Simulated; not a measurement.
## Simulated STM of W(100)-c(2x2)-S, hollow site

Wanted: filled- and empty-state images of W(100)-c(2x2)-S, hollow site.

Calculated with an electronic-structure code; plane-wave DFT, PBEsol, built-in PAW, in the first sound run; inputs show where later runs differ.

**1. Starting point**

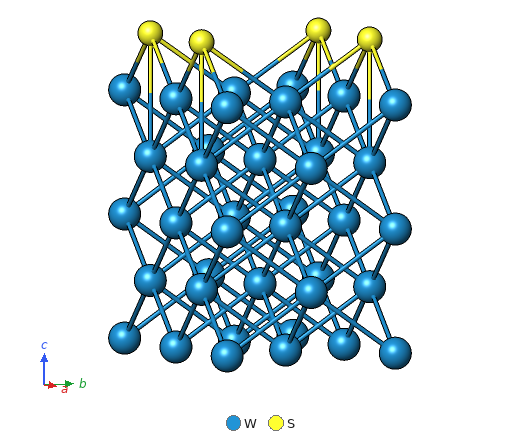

Start, viewed from the side, with the c axis up; tungsten blue, sulfur yellow. 2×1×1 cells are drawn. Some periodic images of atoms are drawn too.

The cell holds 11 atoms: 10 W and 1 S. Its edges and angles: a = 4.469 Å, b = 4.469 Å, c = 24.876 Å, α = 90.0°, β = 90.0°, γ = 90.0°. Vacuum lies along c.

Coordinates:

```cif
data_structure
_symmetry_space_group_name_H-M 'P 1'
_symmetry_Int_Tables_number 1
_cell_length_a 4.4689
_cell_length_b 4.4689
_cell_length_c 24.8760
_cell_angle_alpha 90.000
_cell_angle_beta 90.000
_cell_angle_gamma 90.000
_cell_volume 496.80
loop_
_atom_site_label
_atom_site_type_symbol
_atom_site_fract_x
_atom_site_fract_y
_atom_site_fract_z
_atom_site_occupancy
W1 W 0.00000 0.00000 0.34169 1
W2 W 0.50000 0.50000 0.34169 1
W3 W 0.00000 0.50000 0.40521 1
W4 W 0.50000 0.00000 0.40521 1
W5 W 0.00000 0.00000 0.46872 1
W6 W 0.50000 0.50000 0.46872 1
W7 W 0.00000 0.50000 0.53224 1
W8 W 0.50000 0.00000 0.53224 1
W9 W 0.00000 0.00000 0.59575 1
W10 W 0.50000 0.50000 0.59575 1
S11 S 0.50000 0.00000 0.65831 1
```

**2. Relaxation**

The structure is relaxed first, because levels and dipoles at a surface follow the positions of the outer atoms.

The input, input.yaml:

```yaml
crystal:
  lattice:
    - [4.4689148571, 0.0, 0.0]
    - [0.0, 4.4689148571, 0.0]
    - [0.0, 0.0, 24.8760385599]
  atoms:
    - { symbol: W, position: [0.0, 0.0, 0.3416942766] }
    - { symbol: W, position: [0.5, 0.5, 0.3416942766] }
    - { symbol: W, position: [0.0, 0.5, 0.4052092127] }
    - { symbol: W, position: [0.5, 0.0, 0.4052092127] }
    - { symbol: W, position: [0.0, 0.0, 0.4687241488] }
    - { symbol: W, position: [0.5, 0.5, 0.4687241488] }
    - { symbol: W, position: [0.0, 0.5, 0.5322390849] }
    - { symbol: W, position: [0.5, 0.0, 0.5322390849] }
    - { symbol: W, position: [0.0, 0.0, 0.5957540211] }
    - { symbol: W, position: [0.5, 0.5, 0.5957540211] }
    - { symbol: S, position: [0.5, 0.0, 0.6583057234] }
kpoints:
  mp_grid: { grid: [6, 6, 1] }
hamiltonian:
  xc: pbesol
scf:
  occupations: { method: fermi_dirac, width: 0.1 }
  convergence: { dr2_threshold: 1.0e-08 }
efield:
  axis: 3
  dipole_correction: true
  ramp_position: 0.97
  ramp_width: 0.06
relax:
  f_tol: 0.015
  max_steps: 90
  constraints: [{ sites: [0, 1, 2, 3] }]
output:
  write_potential: true
  write_density: true
  volumetric_format: npy
```

Started as:

```console
$ dft run input.yaml --threads 4 --pin off --max-ram 6144MiB --backend cpu --events-out ev --progress --plain --runs-dir out
```

Numbers of over 12 decimals in the logs are rounded to 6 here.

Output:

```text
Engine: dft, x86_64-unknown-linux-gnu
Pseudopotentials: kind: paw
Pseudopotential: W, paw, valence charge 14, recommended cutoff 420 eV (normal), W.paw
Pseudopotential: S, paw, valence charge 6, recommended cutoff 420 eV (normal), S.paw
Functional definition: PBEsol
  exchange = pbesol_x
  correlation = pbesol_c
Crystal: 11 atoms, lattice volume = 496.804 Å³
Basis set: ecut = 420 eV, 9795 PW (Γ), exchange–correlation on 60×60×360 points (8 copies of the dense FFT grid, shifted against one another)
Bands: 88, of which v1, the nominal top of the filled ones, is band 73 counted from 1 (72 counted from 0)
Symmetry: 8 space group operations
Space group: P4mm (ITA 99), of the structure as read, at distance tolerance 7.9e-5 Å
k-points: 10 of 36
Non-local potential: W, projectors of the file, l = 0: 3, l = 1: 2, l = 2: 2, l = 3: 1
Non-local potential: S, projectors of the file, l = 0: 2, l = 1: 2, l = 2: 2
PAW form: soft (Blöchl's): semilocal exchange-correlation on the pseudo side does not see the compensation charge
PAW frozen core: W, regenerated for the run's functional, and the local potential with it (the file was generated under x = pbe(κ = 0.804, μ = 0.219515), c = pbe(β = 0.066725))
PAW frozen core: S, regenerated for the run's functional, and the local potential with it (the file was generated under x = pbe(κ = 0.804, μ = 0.219515), c = pbe(β = 0.066725))
PAW one-centre angular grid: W, 590 points (default); XC on 64 Gauss nodes
PAW one-centre angular grid: S, 110 points (default); XC on 64 Gauss nodes
Initial density: superposition of atomic densities (neutral atoms: chi_scale 0, normalization atom), corrected by the library's trained network
Initial wavefunctions: pseudopotential atomic-orbital guess
Functional: x = pbesol(κ = 0.804, μ = 0.123457), c = pbesol(β = 0.046)
SCF iter   1: F=—  HF=-103442.632605 eV  |F-HF|=—  |Δ(HF+E_count)|=         —  Δρ=6.40e-3  dr2=4.55e-1  ethr=1.77e-3  p=-0.064 e·Å  D=-2.32e-2 V/Å  ΔV_dip=0.58 eV  dr2_dipole=4.57e-3  V_vac-E_F(+/−)=4.99/4.42 eV  ⟨swp⟩=9.3  Hψ=4430  notcnv=0
efield: sawtooth ramp at fractional position 0.9700 (set: `efield.ramp_position`, or a place that a band, a saddle search or an elastic batch's reference lends), width 0.0600; the density the first Hamiltonian is built on has a dipole p = -0.064 e·Å; the dipole correction subtracts the counter field D = -2.32e-2 V/Å, which shifts the + side's vacuum level by +0.58 eV against the − side's; the planar-averaged density in the ramp window peaks in size at 2.1e-5 e/Å³
preconditioner: auto → LDOS  [metal: Δε(μ)=0.019 eV  Ē_g=4.775 eV  σ=0.100 eV  W_gap=0.05  n_scr=96 (ndim 8)  ℏωp=13.5 eV  f_vac=0.564  D(μ)=10.13/eV (n_scr^D=58)  β→1.0]
SCF iter   2: F=—  HF=-103442.622927 eV  |F-HF|=—  |Δ(HF+E_count)|=   9.68e-3  Δρ=4.89e-3  dr2=3.39e-1  ethr=3.12e-4  p=-0.073 e·Å  D=-2.65e-2 V/Å  ΔV_dip=0.66 eV  dr2_dipole=1.31e-3  V_vac-E_F(+/−)=5.03/4.37 eV  ⟨swp⟩=3.0  Hψ=1528  notcnv=0
SCF iter   3: F=—  HF=-103442.583481 eV  |F-HF|=—  |Δ(HF+E_count)|=   3.94e-2  Δρ=1.07e-3  dr2=1.51e-2  ethr=2.32e-4  p=-0.069 e·Å  D=-2.52e-2 V/Å  ΔV_dip=0.63 eV  dr2_dipole=1.55e-5  V_vac-E_F(+/−)=5.01/4.38 eV  ⟨swp⟩=2.3  Hψ=1339  notcnv=0
SCF iter   4: F=—  HF=-103442.582328 eV  |F-HF|=—  |Δ(HF+E_count)|=   1.15e-3  Δρ=3.57e-4  dr2=1.76e-3  ethr=1.03e-5  p=-0.069 e·Å  D=-2.50e-2 V/Å  ΔV_dip=0.62 eV  dr2_dipole=1.87e-4  V_vac-E_F(+/−)=4.99/4.37 eV  ⟨swp⟩=2.6  Hψ=1277  notcnv=0
SCF iter   5: F=—  HF=-103442.582192 eV  |F-HF|=—  |Δ(HF+E_count)|=   1.36e-4  Δρ=1.19e-4  dr2=2.76e-4  ethr=1.21e-6  p=-0.068 e·Å  D=-2.49e-2 V/Å  ΔV_dip=0.62 eV  dr2_dipole=4.49e-5  V_vac-E_F(+/−)=4.98/4.36 eV  ⟨swp⟩=2.2  Hψ=1215  notcnv=0
SCF iter   6: F=—  HF=-103442.582186 eV  |F-HF|=—  |Δ(HF+E_count)|=   6.09e-6  Δρ=6.67e-5  dr2=6.11e-5  ethr=1.89e-7  p=-0.068 e·Å  D=-2.47e-2 V/Å  ΔV_dip=0.61 eV  dr2_dipole=1.15e-6  V_vac-E_F(+/−)=4.97/4.36 eV  ⟨swp⟩=2.2  Hψ=1236  notcnv=0
SCF iter   7: F=—  HF=-103442.582058 eV  |F-HF|=—  |Δ(HF+E_count)|=   1.28e-4  Δρ=1.42e-5  dr2=1.97e-6  ethr=4.19e-8  p=-0.068 e·Å  D=-2.46e-2 V/Å  ΔV_dip=0.61 eV  dr2_dipole=8.80e-8  V_vac-E_F(+/−)=4.97/4.36 eV  ⟨swp⟩=2.2  Hψ=1211  notcnv=0
SCF iter   8: F=—  HF=-103442.581827 eV  |F-HF|=—  |Δ(HF+E_count)|=   2.32e-4  Δρ=5.81e-6  dr2=4.38e-7  ethr=1.35e-9  p=-0.068 e·Å  D=-2.46e-2 V/Å  ΔV_dip=0.61 eV  dr2_dipole=1.02e-10  V_vac-E_F(+/−)=4.97/4.36 eV  ⟨swp⟩=3.6  Hψ=1850  notcnv=0
SCF iter   9: F=—  HF=-103442.581827 eV  |F-HF|=—  |Δ(HF+E_count)|=   1.06e-7  Δρ=1.71e-6  dr2=3.78e-8  ethr=3.00e-10  p=-0.067 e·Å  D=-2.46e-2 V/Å  ΔV_dip=0.61 eV  dr2_dipole=3.20e-10  V_vac-E_F(+/−)=4.97/4.36 eV  ⟨swp⟩=2.3  Hψ=1304  notcnv=0
SCF iter  10: F=-103442.581827 eV  HF=-103442.581827 eV  |F-HF|=5.53e-10  |Δ(HF+E_count)|=   2.01e-8  Δρ=5.96e-7  dr2=7.48e-9  ethr=6.85e-12  p=-0.067 e·Å  D=-2.46e-2 V/Å  ΔV_dip=0.61 eV  dr2_dipole=8.16e-10  V_vac-E_F(+/−)=4.97/4.36 eV  ⟨swp⟩=11.6  Hψ=6791  notcnv=0
SCF 1 converged in 10 iterations: F = -103442.581827 eV  dr2 = 7.48e-9
  greatest PAW one-centre occupation: 1.000 electrons in one spin orbital (limit 2), on the W atom at site 3 (counted from 0), in its partial waves of l = 0
relax step   1: F+E_penalty+E_count = -103442.58182675 eV  Δ(F+E_penalty+E_count) = +0.000e0 eV  max|allowed force component| = 1.947e0 eV/Å  Δτ_max = 0.0000 Å  (10 SCF iters, accepted)
Initial density: handed on by an earlier stage of this run
Initial wavefunctions: those handed on with the density
iter 1 solved again at ethr=4.22e-4 eV; its pass at ethr=3.10e-3 eV (dr2=6.16e-1 eV) is discarded
SCF iter   1: F=—  HF=-103443.026112 eV  |F-HF|=—  |Δ(HF+E_count)|=         —  Δρ=5.99e-3  dr2=5.41e-1  ethr=4.22e-4  p=-0.067 e·Å  D=-2.46e-2 V/Å  ΔV_dip=0.61 eV  dr2_dipole=1.89e-1  V_vac-E_F(+/−)=4.92/4.31 eV  ⟨swp⟩=2.0  Hψ=3265  notcnv=0
efield: sawtooth ramp at fractional position 0.9700 (set: `efield.ramp_position`, or a place that a band, a saddle search or an elastic batch's reference lends), width 0.0600; the density the first Hamiltonian is built on has a dipole p = -0.067 e·Å; the dipole correction subtracts the counter field D = -2.46e-2 V/Å, which shifts the + side's vacuum level by +0.61 eV against the − side's; the planar-averaged density in the ramp window peaks in size at 2.1e-6 e/Å³
preconditioner: auto → LDOS  [metal: Δε(μ)=0.027 eV  Ē_g=4.864 eV  σ=0.100 eV  W_gap=0.07  n_scr=96 (ndim 8)  ℏωp=13.5 eV  f_vac=0.569  D(μ)=9.98/eV (n_scr^D=58)  β→1.0]
[...]
SCF iter  10: F=-103443.227609 eV  HF=-103443.227609 eV  |F-HF|=6.81e-9  |Δ(HF+E_count)|=   1.82e-8  Δρ=4.76e-7  dr2=3.30e-9  ethr=6.85e-12  p=0.030 e·Å  D=1.08e-2 V/Å  ΔV_dip=-0.27 eV  dr2_dipole=7.19e-10  V_vac-E_F(+/−)=4.12/4.39 eV  ⟨swp⟩=10.9  Hψ=6291  notcnv=0
SCF 3 converged in 10 iterations: F = -103443.227609 eV  dr2 = 3.30e-9
  greatest PAW one-centre occupation: 1.000 electrons in one spin orbital (limit 2), on the W atom at site 2 (counted from 0), in its partial waves of l = 0
relax step   3: F+E_penalty+E_count = -103443.22760893 eV  Δ(F+E_penalty+E_count) = -2.687e-1 eV  max|allowed force component| = 8.991e-1 eV/Å  Δτ_max = 0.1949 Å  (10 SCF iters, accepted)
[...]
relax step   4: F+E_penalty+E_count = -103443.33275584 eV  Δ(F+E_penalty+E_count) = -1.051e-1 eV  max|allowed force component| = 2.080e-1 eV/Å  Δτ_max = 0.1993 Å  (9 SCF iters, accepted)
SCF iter   1: F=—  HF=-103443.336834 eV  |F-HF|=—  |Δ(HF+E_count)|=         —  Δρ=9.71e-4  dr2=2.19e-2  ethr=1.13e-4  p=0.050 e·Å  D=1.81e-2 V/Å  ΔV_dip=-0.45 eV  dr2_dipole=4.00e-3  V_vac-E_F(+/−)=3.94/4.39 eV  ⟨swp⟩=2.4  Hψ=1548  notcnv=0
efield: sawtooth ramp at fractional position 0.9700 (set: `efield.ramp_position`, or a place that a band, a saddle search or an elastic batch's reference lends), width 0.0600; the density the first Hamiltonian is built on has a dipole p = 0.050 e·Å; the dipole correction subtracts the counter field D = 1.81e-2 V/Å, which shifts the + side's vacuum level by -0.45 eV against the − side's; the planar-averaged density in the ramp window peaks in size at 1.0e-6 e/Å³
preconditioner: auto → LDOS  [metal: Δε(μ)=0.051 eV  Ē_g=5.071 eV  σ=0.100 eV  W_gap=0.13  n_scr=96 (ndim 8)  ℏωp=13.5 eV  f_vac=0.578  D(μ)=9.35/eV (n_scr^D=50)  β→1.0]
SCF iter   2: F=—  HF=-103443.335880 eV  |F-HF|=—  |Δ(HF+E_count)|=   9.54e-4  Δρ=3.55e-4  dr2=1.95e-3  ethr=1.50e-5  p=0.049 e·Å  D=1.79e-2 V/Å  ΔV_dip=-0.44 eV  dr2_dipole=2.61e-5  V_vac-E_F(+/−)=3.95/4.39 eV  ⟨swp⟩=2.0  Hψ=1222  notcnv=0
SCF iter   3: F=—  HF=-103443.335753 eV  |F-HF|=—  |Δ(HF+E_count)|=   1.28e-4  Δρ=2.46e-4  dr2=8.77e-4  ethr=1.33e-6  p=0.049 e·Å  D=1.78e-2 V/Å  ΔV_dip=-0.44 eV  dr2_dipole=9.38e-8  V_vac-E_F(+/−)=3.95/4.39 eV  ⟨swp⟩=2.8  Hψ=1409  notcnv=0
SCF iter   4: F=—  HF=-103443.335669 eV  |F-HF|=—  |Δ(HF+E_count)|=   8.39e-5  Δρ=4.40e-5  dr2=3.15e-5  ethr=6.01e-7  p=0.049 e·Å  D=1.77e-2 V/Å  ΔV_dip=-0.44 eV  dr2_dipole=2.73e-7  V_vac-E_F(+/−)=3.95/4.39 eV  ⟨swp⟩=2.1  Hψ=1176  notcnv=0
SCF iter   5: F=—  HF=-103443.335568 eV  |F-HF|=—  |Δ(HF+E_count)|=   1.01e-4  Δρ=2.11e-5  dr2=5.85e-6  ethr=2.16e-8  p=0.048 e·Å  D=1.76e-2 V/Å  ΔV_dip=-0.44 eV  dr2_dipole=6.63e-8  V_vac-E_F(+/−)=3.95/4.39 eV  ⟨swp⟩=2.0  Hψ=1247  notcnv=0
SCF iter   6: F=—  HF=-103443.335328 eV  |F-HF|=—  |Δ(HF+E_count)|=   2.40e-4  Δρ=4.01e-6  dr2=2.18e-7  ethr=4.00e-9  p=0.048 e·Å  D=1.76e-2 V/Å  ΔV_dip=-0.44 eV  dr2_dipole=2.82e-8  V_vac-E_F(+/−)=3.96/4.39 eV  ⟨swp⟩=2.0  Hψ=1213  notcnv=0
SCF iter   7: F=—  HF=-103443.335328 eV  |F-HF|=—  |Δ(HF+E_count)|=   2.22e-8  Δρ=1.71e-6  dr2=4.12e-8  ethr=1.49e-10  p=0.048 e·Å  D=1.75e-2 V/Å  ΔV_dip=-0.44 eV  dr2_dipole=3.93e-9  V_vac-E_F(+/−)=3.96/4.39 eV  ⟨swp⟩=3.0  Hψ=1913  notcnv=0
SCF iter   8: F=-103443.335328 eV  HF=-103443.335328 eV  |F-HF|=1.50e-9  |Δ(HF+E_count)|=   1.39e-8  Δρ=5.51e-7  dr2=5.36e-9  ethr=6.85e-12  p=0.048 e·Å  D=1.75e-2 V/Å  ΔV_dip=-0.44 eV  dr2_dipole=2.25e-11  V_vac-E_F(+/−)=3.96/4.39 eV  ⟨swp⟩=11.8  Hψ=6718  notcnv=0
SCF 5 converged in 8 iterations: F = -103443.335328 eV  dr2 = 5.36e-9
relax step   5: F+E_penalty+E_count = -103443.33532803 eV  Δ(F+E_penalty+E_count) = -2.572e-3 eV  max|allowed force component| = 1.062e-2 eV/Å  Δτ_max = 0.0158 Å  (8 SCF iters, accepted)
NSCF: frozen V_eff on 10 k-points
the search or the solves at the SCF's close seem to have found levels that the self-consistency loop had missed (the run counts 1). By its estimate they hold 1.54e-12 electrons. The energies and the density leave them out; if the run goes on with those levels, later outputs use occupations computed again with them
WARN: The output density's exchange-correlation potential varies sharply where the density is thin. Do not read a vacuum level from v_tot or v_xc, or from such a field of the output density. On a cell that repeats whose density bears no net charge and no dipole along the vacuum's axis use v_es (v_loc + v_h of the components); under efield.dipole_correction with no amplitude use v_es + v_field, which holds any externa [...]
SCF converged after 8 iterations
Free energy (F): -103443.335328 eV
Harris-Foulkes:  -103443.335328 eV  (|F-HF|=1.50e-9)
Internal energy: -103443.024029 eV  (E = F + TS)
E sigma→0 (E₀):  -103443.179679 eV
Entropy (-TS):   -0.311299 eV (-28.300 meV/atom)
Fermi energy:    4.860573 eV
Dipole field:    D = 0.017522 V/Å  (p = 0.048107 e·Å, saw-weighted, corrected)
Work function:   Φ+ = 3.9566 eV   Φ− = 4.3925 eV
Levels:          The Fermi level and band energies are counted from a zero that moves with the ramp; work functions are not
--- Per-component energies (eV) ---
  E_band       = -3306.002996
  E_kinetic    = 4597.650770
  E_local      = -188200.123169  (includes V_loc(G=0)·N_el)
  E_nonlocal   = 67.571786
  E_hartree    = 91982.630551
  E_xc         = -2737.731023
  E_vxc        = -2460.046500  (∫ρ·V_xc dr)
  E_paw        = -84946.252704  (= ΣΔE_a)
  E_vpaw       = -1277.979988  (= ΣTr[D̂ρ^β])
  E_aug_tail   = -0.000605  (compensation charges beyond the density's cutoff)
  E_efield     = 0.000421  (sawtooth field / dipole correction)
  E_vefield    = 1.645779  (∫n·V_field dr)
  E_ewald      = 75790.950073
  E_core_change = 2.279871  (= ΣΔE_core)
  E_smearing   = -0.311299  (= −TS)
  E_closure    = 0.000000  (closes the sum)
  Σ components = -103443.335328   (vs F -103443.335328, Δ=0.00e0)
--- Forces (eV/Å), atoms counted from 1 ---
  atom   1  W      0.00000000     0.00000000     1.62104218
  atom   2  W      0.00000000     0.00000000     1.62104218
  atom   3  W      0.00000000     0.00000000    -1.61607355
  atom   4  W     -0.00000000     0.00000000    -1.61719315
  atom   5  W      0.00000000     0.00000000    -0.00744034
  atom   6  W     -0.00000000     0.00000000    -0.00744034
  atom   7  W     -0.00000000     0.00000000     0.00533708
  atom   8  W     -0.00000000     0.00000000    -0.01062130
  atom   9  W     -0.00000000     0.00000000     0.00111405
  atom  10  W      0.00000000     0.00000000     0.00111405
  atom  11  S      0.00000000     0.00000000     0.00912866
  max |Σ_I F_I| component: 9.53e-6 eV/Å
--- Band table (eV; the first three rows and the last of 10) ---
  k-point 0: bands = [... 69 lower, 4.2767, 4.5974, 4.7258, 4.8040, 4.8040, 5.7921, 6.1070, 6.2976, ... 11 higher]
  k-point 1: bands = [... 69 lower, 4.2541, 4.4131, 4.6645, 5.2655, 5.2852, 5.6125, 5.7659, 6.0340, ... 11 higher]
  k-point 2: bands = [... 69 lower, 3.8405, 4.4603, 4.6976, 4.8354, 4.9767, 5.1762, 5.2191, 5.7140, ... 11 higher]
  k-point 9: bands = [... 69 lower, 4.1617, 4.4668, 4.6895, 4.7279, 4.8070, 4.8070, 5.5219, 5.5964, ... 11 higher]
--- Relaxed structure (5 steps of the walk, 5 accepted, 0 SCFs on fresh bases) ---
  F+E_penalty+E_count = -103443.33532803 eV   max|allowed force component| = 1.062e-2 eV/Å
  atoms:
    - { symbol: W, position: [0.0, 0.0, 0.341694] }
    - { symbol: W, position: [0.5, 0.5, 0.341694] }
    - { symbol: W, position: [0.0, 0.5, 0.405209] }
    - { symbol: W, position: [0.5, 0.0, 0.405209] }
    - { symbol: W, position: [0, 0.0, 0.467310] }
    - { symbol: W, position: [0.5, 0.5, 0.467310] }
    - { symbol: W, position: [0, 0.5, 0.531962] }
    - { symbol: W, position: [0.5, 0.0, 0.529530] }
    - { symbol: W, position: [0, 0.0, 0.591418] }
    - { symbol: W, position: [0.5, 0.5, 0.591418] }
    - { symbol: S, position: [0.5, 0.0, 0.634600] }
```

Wall time 16 s (4 threads of AMD EPYC 9R45, shared host); peak memory 1.3 GiB; 63 s of CPU time.

Step by step:

| step | energy less that of the first step (eV) | largest force component (eV/Å) |
| --- | --- | --- |
| 1 | 0.0000 | 1.9466 |
| 2 | -0.3771 | 1.5890 |
| 3 | -0.6458 | 0.8991 |
| 4 | -0.7509 | 0.2080 |
| 5 | -0.7535 | 0.0106 |

Forces are held to the 8 operations that the run works with; a distortion that breaks them can't arise in this run.

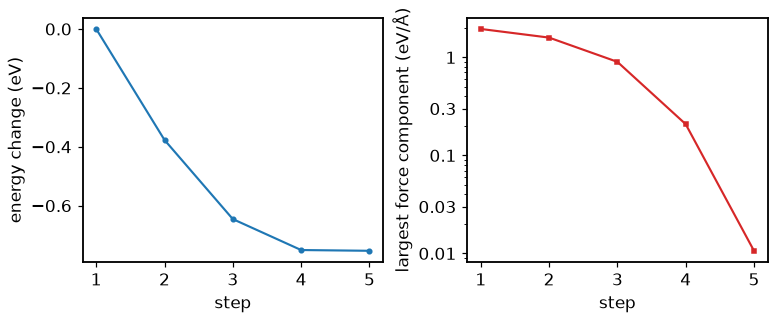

Energy and largest force along the relaxation.

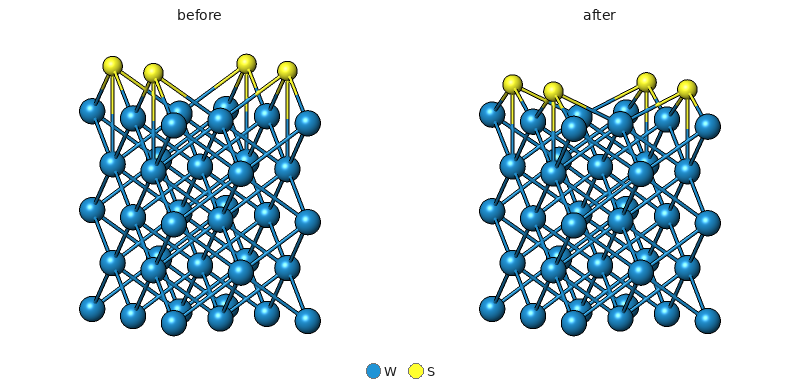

The structure before and after the relaxation, drawn at the same scale.

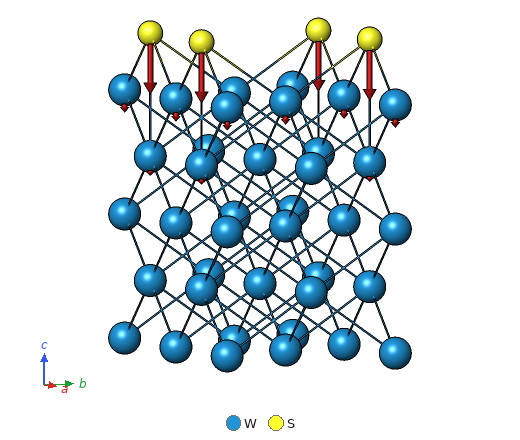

Displacements in the relaxation, exaggerated; the longest in the cell stands for 0.59 Å. 2×1×1 cells are drawn. Some periodic images of atoms are drawn too.

The atoms that moved most (Å):

| atom | dx | dy | dz | length |
| --- | --- | --- | --- | --- |
| S11 | 0.000 | 0.000 | -0.590 | 0.590 |
| W9 | 0.000 | 0.000 | -0.108 | 0.108 |
| W10 | 0.000 | 0.000 | -0.108 | 0.108 |
| W8 | 0.000 | 0.000 | -0.067 | 0.067 |
| W5 | 0.000 | 0.000 | -0.035 | 0.035 |
| W6 | 0.000 | 0.000 | -0.035 | 0.035 |
| W7 | 0.000 | 0.000 | -0.007 | 0.007 |

The relaxed structure:

```cif
data_structure
_symmetry_space_group_name_H-M 'P 1'
_symmetry_Int_Tables_number 1
_cell_length_a 4.4689
_cell_length_b 4.4689
_cell_length_c 24.8760
_cell_angle_alpha 90.000
_cell_angle_beta 90.000
_cell_angle_gamma 90.000
_cell_volume 496.80
loop_
_atom_site_label
_atom_site_type_symbol
_atom_site_fract_x
_atom_site_fract_y
_atom_site_fract_z
_atom_site_occupancy
W1 W 0.00000 0.00000 0.34169 1
W2 W 0.50000 0.50000 0.34169 1
W3 W 0.00000 0.50000 0.40521 1
W4 W 0.50000 0.00000 0.40521 1
W5 W 0.00000 0.00000 0.46731 1
W6 W 0.50000 0.50000 0.46731 1
W7 W 0.00000 0.50000 0.53196 1
W8 W 0.50000 0.00000 0.52953 1
W9 W 0.00000 0.00000 0.59142 1
W10 W 0.50000 0.50000 0.59142 1
S11 S 0.50000 0.00000 0.63460 1
```

Numbers from this step:

* energy at zero smearing: -103443.1797 eV
* work function, upper face: 3.957 eV
* work function, lower face: 4.393 eV
* dipole along the normal: 0.04811 e·Å
* step between the vacuum levels: -0.4359 eV

The relaxation took 5 steps and lowered the energy by 0.75 eV; the largest force on the free atoms ends at 0.011 eV/Å.

The work function of the upper face is 3.96 eV.

(Continued in part 2 of 3.)

[Logs are printed without paths, hosts, clocks, repeated set-up lines and the standing remarks that a program may print on its own settings, such as how far it seeks lower states.]

[Hosts, paths, dates, database ids (printed as entryN), source tags and the programs' standing remarks are cut or masked in the printed files.]
